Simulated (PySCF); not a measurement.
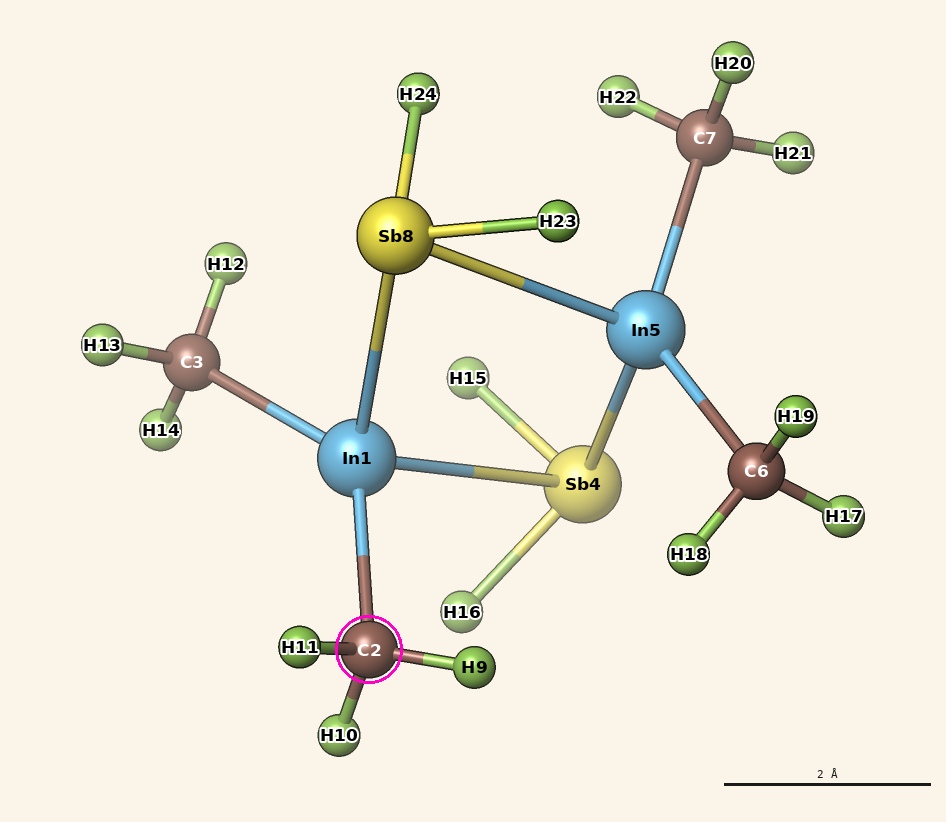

Orthographic view. Depth is shown by fading: the farther an atom, the more it takes the colour of the background. The geometry was computed by an optimisation with PBE0-D3(BJ)/def2-SVP. No frequency run is at hand to confirm it as a minimum.

### Which atoms are bonded to the circled atom?

The circled atom is C2; it is bonded to In1, H9, H10, H11.

### Which atom is farthest from the viewer?

H15, 3.1 Å behind the mean position.

### Of C3 and H14, which is nearer the viewer?

C3; the bond to H14 points away from the viewer, so it looks shorter than its 1.10 Å.

### What is the shortest path along bonds from the circled atom to H24?

C2–In1–Sb8–H24, 3 bonds; through space the two are 5.43 Å apart.

Time and hardware: the PBE0-D3(BJ)/def2-SVP geometry optimisation behind this (24 atoms in its input) needed 14 min of wall time on 2 threads of Intel Xeon 6975P-C, with a peak memory of 1.7 GiB. The host was shared with other jobs, which can slow a run.
